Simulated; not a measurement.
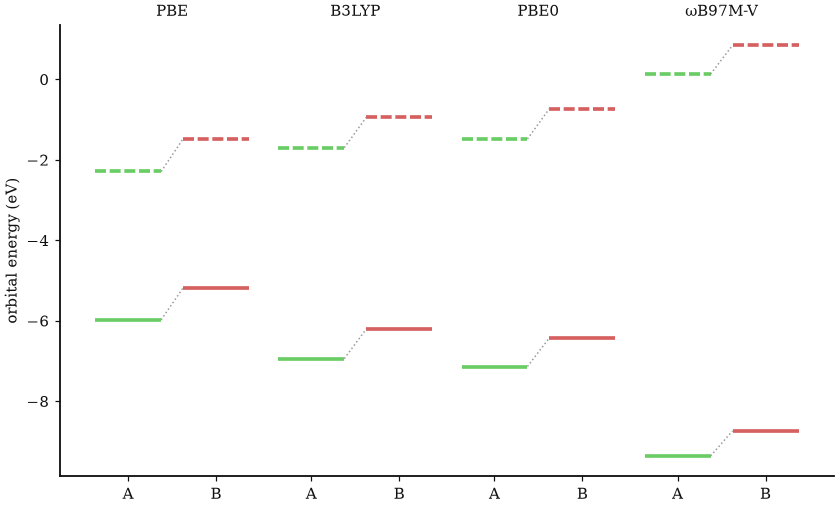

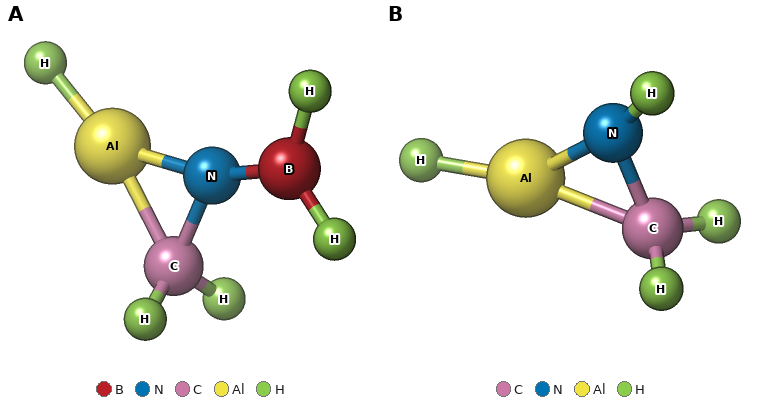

One change: A, CH₅AlBN (SMILES B[N]1[CH2][AlH]1), becomes B, CH₄AlN (SMILES [CH2]1[NH][AlH]1). BH₂ on N is replaced by H. HOMO (solid) and LUMO (dashed) computed in def2-TZVPP at PBE0-D4/def2-TZVP geometries, both minima by their frequencies, gas phase. Empty levels above zero depend strongly on the basis.

Question: What does the change do to HOMO and LUMO?

Answer: PBE: the HOMO rises by 0.79 eV, the LUMO rises by 0.81 eV, and the separation goes from 3.69 to 3.70 eV. B3LYP: the HOMO rises by 0.74 eV, the LUMO rises by 0.76 eV, and the separation goes from 5.24 to 5.26 eV. PBE0: the HOMO rises by 0.71 eV, the LUMO rises by 0.75 eV, and the separation goes from 5.66 to 5.70 eV. ωB97M-V: the HOMO rises by 0.62 eV, the LUMO rises by 0.71 eV, and the separation goes from 9.49 to 9.58 eV.

Question: Do the functionals agree on the effect?

Answer: They agree on the direction for both levels; the HOMO shift lies between 0.62 and 0.79 eV and the LUMO shift between 0.71 and 0.81 eV, while the separations themselves differ by up to 5.9 eV between functionals.
